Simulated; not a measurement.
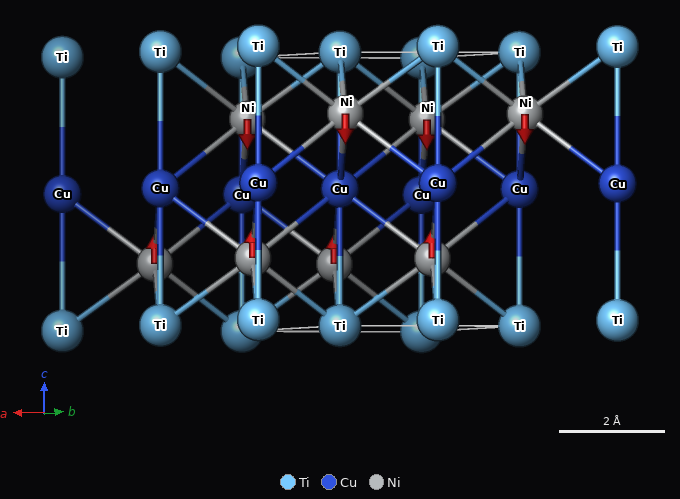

This is a relaxation of a crystal of TiCuNi$_{2}$ (a generated structure, set up in P-3m1) (coarse preliminary run). The starting structure is drawn; red arrows show the displacements (the part carried along by the change of the cell is left out), 5 times their true length.

A ball-and-stick model of the cell of the calculation, repeated 2 × 2 × 1 with one cell outlined, seen from a free direction.

Theory: DFT PBE, scalar-relativistic, plane waves, PAW. Settings: plane-wave cutoff 420 eV; k-point mesh 6 × 6 × 4; occupations gaussian; smearing width 0.1 eV; collinear spin; cell and atoms relaxed; force threshold 0.04 eV/Å; at most 70 steps.

Question: What did the optimiser do to the structure, and how much energy did it gain?

Answer: The largest moves relative to the cell, 0.12 Å, are those of Ni atoms. Ti and Cu stay in place. The volume changes by −8.5 %, with a = b 3.453 → 2.616 Å (−24.2 %), c 5.261 → 8.390 Å (+59.5 %). Some distances before and after: Cu–Ti 2.630 → 4.195 Å, Ni–Ni 3.453 → 2.616 Å, Cu–Cu 3.453 → 2.616 Å, Ti–Ti 3.453 → 2.616 Å. Bonds break: Cu–Ti (2.63 → 4.19 Å). Among the angles between lasting bonds that change: Ti–Ni–Cu 66.8° → 108.5°, Ti–Ni–Ti 94.1° → 60.1°, Ni–Ti–Ni 85.9° → 119.9°. The space group stays P-3m1 (No. 164). Over 19 accepted moves (24 points after the start) the energy falls by 308 meV per atom. The largest force component goes from 0.89 to 0.0043 eV/Å. Pressure: 8.07 GPa at the start and 0.18 GPa at the end. The line search rejected the trial step at point 7 of the run. The SCF was repeated 4 times at an unchanged geometry on a basis and grid sized afresh for the cell, which shifted the energy by 28.8 meV per atom at most. The program noted that the starting moments weren't kept.

Run time: the PBE cell relaxation behind this (4 atoms in its input) needed 2.3 min (wall time) on 4 threads of Arm Neoverse V1, with a peak memory of 0.46 GiB. Launch command: `dft run input.yaml --threads 4 --pin off --max-ram 8192MiB --backend cpu --events-out ev --progress --plain --runs-dir out`. The host was shared, and the program was a development build.
